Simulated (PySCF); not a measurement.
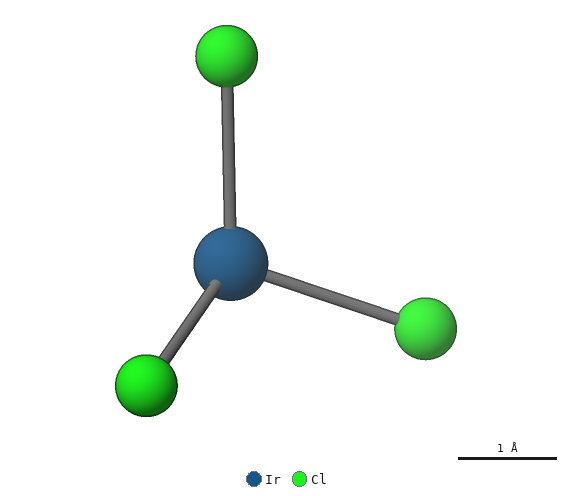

Rendered structure (ball-and-stick style).

Charge 0, singlet. Computed geometry: PBE0/def2-SVP with core potentials optimisation.

Identify the structure.

The molecule is IrCl3. This geometry has C3v symmetry. Coordination: 1 Ir trigonal pyramidal.

The parts below concern this one geometry. Atoms keep their numbers from picture to picture.

**Thermal motion**

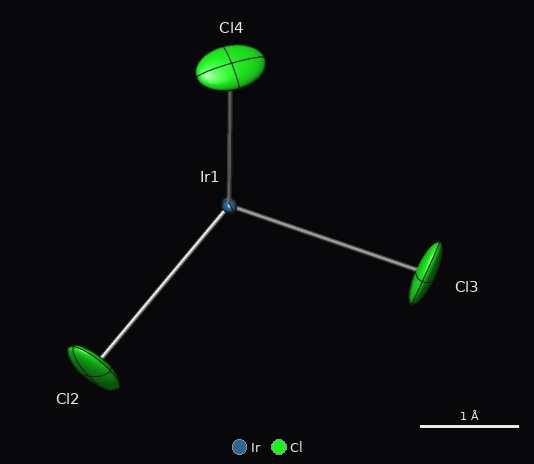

Displacement ellipsoids at the 50 % level, enlarged 1.5 times, from the internal vibrations of the free molecule (harmonic, no overall translation or rotation; no half-axis is drawn under 0.075 Å). Vibrations computed with RKS-based PBE0, Ir def2-SVP with ECP60, Cl def2-SVP; scalar-relativistic core potentials; density fitting (PySCF 2.14.0). Temperature: 400 K.

List U_eq and the three principal root-mean-square amplitudes for each kind of atom.

```
         atom  U_eq (Å²)   rms amplitudes (Å)
          Ir1     0.0015  0.033, 0.033, 0.049
Cl2, Cl3, Cl4     0.0132  0.045, 0.108, 0.161
```

**Electronic properties**

Level of theory: RKS-based PBE0, Ir def2-SVP with ECP60, Cl def2-SVP; scalar-relativistic core potentials; density fitting (PySCF 2.14.0).

Predict the main results.

- dipole moment: 0.85 D
- HOMO energy (Kohn–Sham orbital): −7.67 eV
- LUMO energy (Kohn–Sham orbital): −4.50 eV
- HOMO–LUMO gap: 3.17 eV
- mean static polarisability: 66.7 bohr³
- ideal-gas entropy at 298 K (rigid rotor, harmonic): 352.2 J/(mol K)
- harmonic zero-point energy: 8.9 kJ/mol

**Charges**

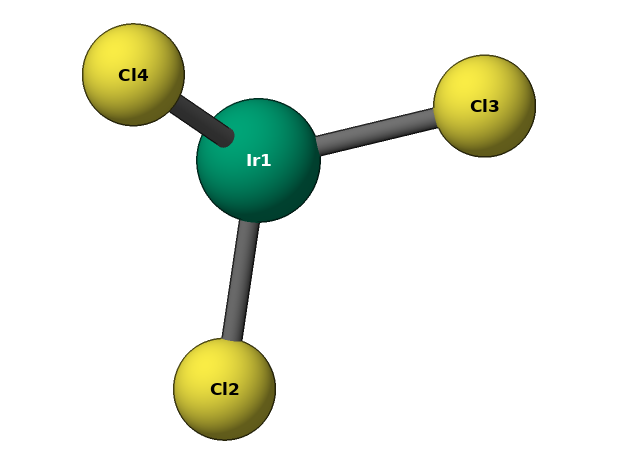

The questions are on atomic polar tensor charges. Properties computed with RKS-based PBE0, Ir def2-SVP with ECP60, Cl def2-SVP; scalar-relativistic core potentials; density fitting (PySCF 2.14.0).

List the atomic polar tensor charges.

```json
{"atom": "Ir1", "value (e)": "1.15"}
{"atom": "Cl2", "value (e)": "−0.38"}
{"atom": "Cl3", "value (e)": "−0.38"}
{"atom": "Cl4", "value (e)": "−0.38"}
```

This isn't the lowest structure that the search found: a triplet minimum of C2v symmetry lies 27 kJ/mol lower at the level of the geometry.

Of two of the runs behind this (PySCF; inputs of 4 atoms), the shorter took 13 s of wall time and the longer 14 s, on 4 threads (processor not recorded).
